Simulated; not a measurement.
**C4H10Zn: relaxing the atoms**

The task, for C4H10Zn: one run (relaxing the atoms).

Method: DFT PBE0, Gaussian basis def2-TZVPP.

**1. The starting structure**

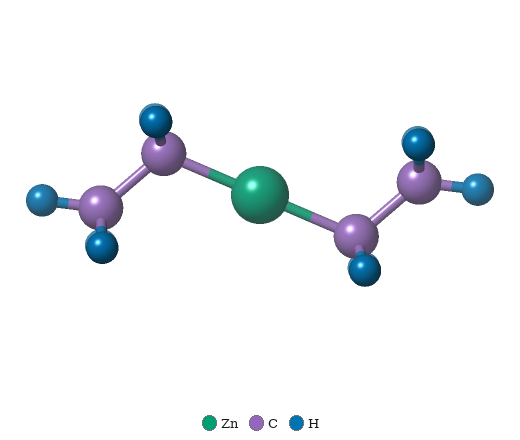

Start, viewed face on; zinc teal, carbon purple, hydrogen blue.

Structure file:

```xyz
15

Zn    0.0000    0.0000    0.0000
C     0.0000    0.0000    1.9400
C     1.3841    0.0000    2.6151
H    -0.5000    0.8800    2.3200
H    -0.5000   -0.8800    2.3200
H     1.6841    0.0000    3.6651
H     2.0341    0.8800    2.3151
H     2.0341   -0.8800    2.3151
C     0.0000    0.0000   -1.9400
C    -1.3841    0.0000   -2.6151
H     0.5000    0.8800   -2.3200
H     0.5000   -0.8800   -2.3200
H    -1.6841    0.0000   -3.6651
H    -2.0341    0.8800   -2.3151
H    -2.0341   -0.8800   -2.3151
```

**2. Relaxing the atoms: C4H10Zn**

input.yaml

```yaml
relax:
  f_tol: 0.001
  max_steps: 200
crystal:
  periodic: [false, false, false]
  atoms:
    - { symbol: Zn, position_ang: [0.0, 0.0, 0.0] }
    - { symbol: C, position_ang: [0.0, 0.0, 1.94] }
    - { symbol: C, position_ang: [1.384143, 0.0, 2.615092] }
    - { symbol: H, position_ang: [-0.5, 0.88, 2.32] }
    - { symbol: H, position_ang: [-0.5, -0.88, 2.32] }
    - { symbol: H, position_ang: [1.684143, 0.0, 3.665092] }
    - { symbol: H, position_ang: [2.034143, 0.88, 2.315092] }
    - { symbol: H, position_ang: [2.034143, -0.88, 2.315092] }
    - { symbol: C, position_ang: [0.0, 0.0, -1.94] }
    - { symbol: C, position_ang: [-1.384143, 0.0, -2.615092] }
    - { symbol: H, position_ang: [0.5, 0.88, -2.32] }
    - { symbol: H, position_ang: [0.5, -0.88, -2.32] }
    - { symbol: H, position_ang: [-1.684143, 0.0, -3.665092] }
    - { symbol: H, position_ang: [-2.034143, 0.88, -2.315092] }
    - { symbol: H, position_ang: [-2.034143, -0.88, -2.315092] }
basis:
  gaussian: { orbitals: def2-TZVPP }
hamiltonian:
  xc: pbe0
```

Command:

```sh
> dft run input.yaml --threads 6 --pin off --max-ram 8192MiB --backend cpu --events-out ev --progress --plain --runs-dir out
```

Output:

```text
Warning: RAYON_NUM_THREADS=6 ignored (pool sized by the plan → 6); use --threads N
The last accepted step is kept in <dir> (removed where the run ends without a failure and the disk answers)
Engine: dft, aarch64-unknown-linux-gnu
Functional definition: PBE0
  parameter a = 0.25
  parameter kappa = 0.804
  parameter beta = 0.06672455060314922
  exchange = (1 - a)*pbe_x(kappa = kappa, mu = beta*pi^2/3) + a*exact_x
  correlation = pbe_c(beta = beta)
1894 factors; their error is unknown
mean field evaluation 1: about -52702.3123 eV, gradient 9.0e1 eV
mean field evaluation 2: about -52686.6740 eV, gradient 1.3e2 eV
mean field evaluation 4: about -52719.1700 eV, gradient 8.7e0 eV
mean field evaluation 8: about -52719.2683 eV, gradient 8.5e-2 eV
mean field evaluation 16: about -52719.3324 eV, gradient 1.7e-5 eV
mean field -52719.33241435 eV, -1937.3997317804 hartree, gradient 1.4e-5 eV, S^2 0.000000; 0 other end points of the search recorded, 0 dependent functions left out
the calculation of the forces begins
reference -52719.33245698 eV, -1937.3997333471 hartree; 32, 32 occupied and 296, 296 virtual orbitals, 1894 factors
relax step   1: F+E_penalty+E_count = -52719.33241435 eV  Δ(F+E_penalty+E_count) = +0.000e0 eV  max|allowed force component| = 3.312e0 eV/Å  Δτ_max = 0.0000 Å  (30 SCF iters, accepted)
these checks for a lower state are left out or cut short: starts, cluster_reference, orbital_swaps, neighbouring_geometries, increment
1894 factors; their error is unknown
mean field -52720.12678112 eV, -1937.4289242207 hartree, gradient 7.0e-6 eV, S^2 0.000000; 0 other end points of the search recorded, 0 dependent functions left out
the calculation of the forces begins
reference -52720.12682347 eV, -1937.4289257770 hartree; 32, 32 occupied and 296, 296 virtual orbitals, 1894 factors
relax step   2: F+E_penalty+E_count = -52720.12678112 eV  Δ(F+E_penalty+E_count) = -7.944e-1 eV  max|allowed force component| = 1.161e0 eV/Å  Δτ_max = 0.1753 Å  (32 SCF iters, accepted)
these checks for a lower state are left out or cut short: starts, cluster_reference, orbital_swaps, neighbouring_geometries, increment
1894 factors; their error is unknown
mean field evaluation 32: about -52720.2158 eV, gradient 4.7e-6 eV
mean field -52720.21579467 eV, -1937.4321954082 hartree, gradient 5.0e-6 eV, S^2 0.000000; 0 other end points of the search recorded, 0 dependent functions left out
the calculation of the forces begins
reference -52720.21583659 eV, -1937.4321969490 hartree; 32, 32 occupied and 296, 296 virtual orbitals, 1894 factors
relax step   3: F+E_penalty+E_count = -52720.21579467 eV  Δ(F+E_penalty+E_count) = -8.901e-2 eV  max|allowed force component| = 4.095e-1 eV/Å  Δτ_max = 0.0632 Å  (33 SCF iters, accepted)
these checks for a lower state are left out or cut short: starts, cluster_reference, orbital_swaps, neighbouring_geometries, increment
1894 factors; their error is unknown
mean field -52720.22227425 eV, -1937.4324335285 hartree, gradient 4.5e-6 eV, S^2 0.000000; 0 other end points of the search recorded, 0 dependent functions left out
the calculation of the forces begins
reference -52720.22231618 eV, -1937.4324350693 hartree; 32, 32 occupied and 296, 296 virtual orbitals, 1894 factors
relax step   4: F+E_penalty+E_count = -52720.22227425 eV  Δ(F+E_penalty+E_count) = -6.480e-3 eV  max|allowed force component| = 5.749e-2 eV/Å  Δτ_max = 0.0231 Å  (33 SCF iters, accepted)
these checks for a lower state are left out or cut short: starts, cluster_reference, orbital_swaps, neighbouring_geometries, increment
1894 factors; their error is unknown
mean field -52720.22279325 eV, -1937.4324526014 hartree, gradient 2.7e-5 eV, S^2 0.000000; 0 other end points of the search recorded, 0 dependent functions left out
the calculation of the forces begins
reference -52720.22283520 eV, -1937.4324541432 hartree; 32, 32 occupied and 296, 296 virtual orbitals, 1894 factors
relax step   5: F+E_penalty+E_count = -52720.22279325 eV  Δ(F+E_penalty+E_count) = -5.190e-4 eV  max|allowed force component| = 1.052e-2 eV/Å  Δτ_max = 0.0145 Å  (34 SCF iters, accepted)
these checks for a lower state are left out or cut short: starts, cluster_reference, orbital_swaps, neighbouring_geometries, increment
1894 factors; their error is unknown
mean field -52720.22282260 eV, -1937.4324536802 hartree, gradient 2.7e-5 eV, S^2 0.000000; 0 other end points of the search recorded, 0 dependent functions left out
the calculation of the forces begins
reference -52720.22286457 eV, -1937.4324552223 hartree; 32, 32 occupied and 296, 296 virtual orbitals, 1894 factors
relax step   6: F+E_penalty+E_count = -52720.22282260 eV  Δ(F+E_penalty+E_count) = -2.935e-5 eV  max|allowed force component| = 2.879e-3 eV/Å  Δτ_max = 0.0036 Å  (34 SCF iters, accepted)
these checks for a lower state are left out or cut short: starts, cluster_reference, orbital_swaps, neighbouring_geometries, increment
1894 factors; their error is unknown
mean field evaluation 64: about -52720.2228 eV, gradient 2.7e-5 eV
mean field -52720.22282428 eV, -1937.4324537417 hartree, gradient 2.7e-5 eV, S^2 0.000000; 0 other end points of the search recorded, 0 dependent functions left out
the calculation of the forces begins
reference -52720.22286624 eV, -1937.4324552838 hartree; 32, 32 occupied and 296, 296 virtual orbitals, 1894 factors
relax step   7: F+E_penalty+E_count = -52720.22282428 eV  Δ(F+E_penalty+E_count) = -1.673e-6 eV  max|allowed force component| = 1.087e-3 eV/Å  Δτ_max = 0.0007 Å  (33 SCF iters, accepted)
these checks for a lower state are left out or cut short: starts, cluster_reference, orbital_swaps, neighbouring_geometries, increment
1894 factors; their error is unknown
mean field -52720.22282434 eV, -1937.4324537440 hartree, gradient 2.7e-5 eV, S^2 0.000000; 0 other end points of the search recorded, 0 dependent functions left out
the calculation of the forces begins
reference -52720.22286630 eV, -1937.4324552861 hartree; 32, 32 occupied and 296, 296 virtual orbitals, 1894 factors
relax step   8: F+E_penalty+E_count = -52720.22282434 eV  Δ(F+E_penalty+E_count) = -6.321e-8 eV  max|allowed force component| = 1.026e-4 eV/Å  Δτ_max = 0.0000 Å  (33 SCF iters, accepted)
1894 factors; their error is unknown
mean field evaluation 96: about -52720.2228 eV, gradient 1.4e-4 eV
mean field -52720.22282434 eV, -1937.4324537440 hartree, gradient 2.7e-5 eV, S^2 0.000000; 1 other end points of the search recorded, 0 dependent functions left out
the calculation of the forces begins
reference -52720.22286630 eV, -1937.4324552861 hartree; 32, 32 occupied and 296, 296 virtual orbitals, 1894 factors
Total energy: -52720.22286630 eV, -1937.4324552861 hartree
Atom 0 at    -0.000000    -0.000000     0.000000 Å, force     0.000000    -0.000000    -0.000000 eV/Å
Atom 1 at     0.073212    -0.000000     1.957485 Å, force     0.000103     0.000000     0.000044 eV/Å
Atom 2 at     1.477469     0.000000     2.562709 Å, force    -0.000041     0.000000    -0.000054 eV/Å
Atom 3 at    -0.486532     0.871003     2.315642 Å, force    -0.000081     0.000029    -0.000008 eV/Å
Atom 4 at    -0.486532    -0.871003     2.315642 Å, force    -0.000081    -0.000029    -0.000008 eV/Å
Atom 5 at     1.452568    -0.000000     3.657431 Å, force     0.000039    -0.000000    -0.000072 eV/Å
Atom 6 at     2.054036     0.877449     2.259052 Å, force     0.000026    -0.000059     0.000038 eV/Å
Atom 7 at     2.054036    -0.877449     2.259052 Å, force     0.000026     0.000059     0.000038 eV/Å
Atom 8 at    -0.073212    -0.000000    -1.957485 Å, force    -0.000103     0.000000    -0.000044 eV/Å
Atom 9 at    -1.477469     0.000000    -2.562709 Å, force     0.000041    -0.000000     0.000054 eV/Å
Atom 10 at     0.486532     0.871003    -2.315642 Å, force     0.000081     0.000029     0.000008 eV/Å
Atom 11 at     0.486532    -0.871003    -2.315642 Å, force     0.000081    -0.000029     0.000008 eV/Å
Atom 12 at    -1.452568     0.000000    -3.657431 Å, force    -0.000039     0.000000     0.000072 eV/Å
Atom 13 at    -2.054036     0.877449    -2.259052 Å, force    -0.000026    -0.000059    -0.000038 eV/Å
Atom 14 at    -2.054036    -0.877449    -2.259052 Å, force    -0.000026     0.000059    -0.000038 eV/Å
Dipole moment:    -0.000000     0.000000     0.000000 e Å
```

Wall time 89 s (6 threads of Arm Neoverse N1, shared host); peak memory 1.2 GiB.

Relaxation path:

```csv
step,energy from step 1 (eV),largest force component (eV/Å)
1,0.0000,3.3123
2,-0.7944,1.1615
3,-0.8834,0.4095
4,-0.8899,0.0575
5,-0.8904,0.0105
6,-0.8904,0.0029
7,-0.8904,0.0011
8,-0.8904,0.0001
```

Step 1 is the start.

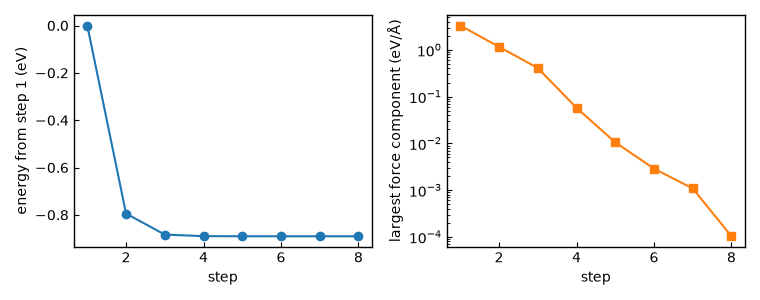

Energy and largest force along the relaxation.

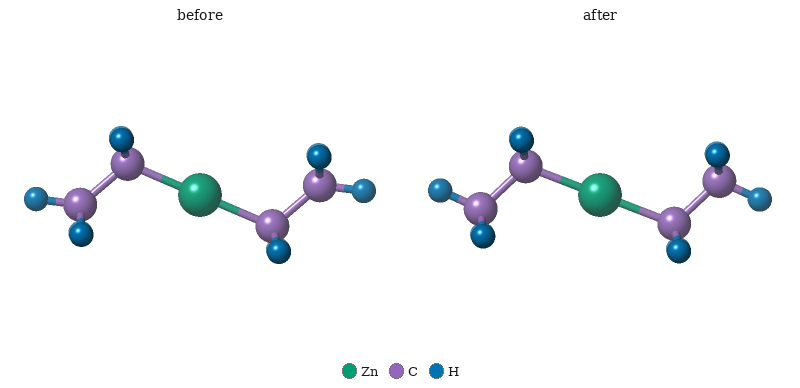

The structure before (left) and after (right) the relaxation, drawn at the same scale.

Before: Bond lengths: Zn1–C2 1.940 Å, C2–C3 1.540 Å, C2–H4 1.081 Å, C2–H5 1.081 Å, C3–H6 1.092 Å, C3–H7 1.134 Å, C3–H8 1.134 Å, Zn1–C9 1.940 Å, C9–C10 1.540 Å, C9–H11 1.081 Å, C9–H12 1.081 Å, C10–H13 1.092 Å, C10–H14 1.134 Å, C10–H15 1.134 Å. Angles (14 of 25 angles, heavy atoms first): Zn1–C2–C3 116.0°, C2–Zn1–C9 180.0°, Zn1–C9–C10 116.0°, Zn1–C2–H4 110.6°, Zn1–C2–H5 110.6°, C3–C2–H4 105.2°, C3–C2–H5 105.2°, C2–C3–H6 131.9°, C2–C3–H7 113.5°, C2–C3–H8 113.5°, Zn1–C9–H11 110.6°, Zn1–C9–H12 110.6°, C10–C9–H11 105.2°, C10–C9–H12 105.2°.

After: Bond lengths: Zn1–C2 1.959 Å, C2–C3 1.529 Å, C2–H4 1.096 Å, C2–H5 1.096 Å, C3–H6 1.095 Å, C3–H7 1.093 Å, C3–H8 1.093 Å, Zn1–C9 1.959 Å, C9–C10 1.529 Å, C9–H11 1.096 Å, C9–H12 1.096 Å, C10–H13 1.095 Å, C10–H14 1.093 Å, C10–H15 1.093 Å. Angles (14 of 25 angles, heavy atoms first): Zn1–C2–C3 115.5°, C2–Zn1–C9 180.0°, Zn1–C9–C10 115.5°, Zn1–C2–H4 107.9°, Zn1–C2–H5 107.9°, C3–C2–H4 109.9°, C3–C2–H5 109.9°, C2–C3–H6 112.0°, C2–C3–H7 112.0°, C2–C3–H8 112.0°, Zn1–C9–H11 107.9°, Zn1–C9–H12 107.9°, C10–C9–H11 109.9°, C10–C9–H12 109.9°.

**3. Summary of results**

```
step  energy (eV)  charge  2S+1 typed  ⟨S²⟩  dipole (D)  time
   2   -52720.223       0           1  0.00        0.00  89 s
```

The values hold for the settings typed; their convergence was not tested in this session.
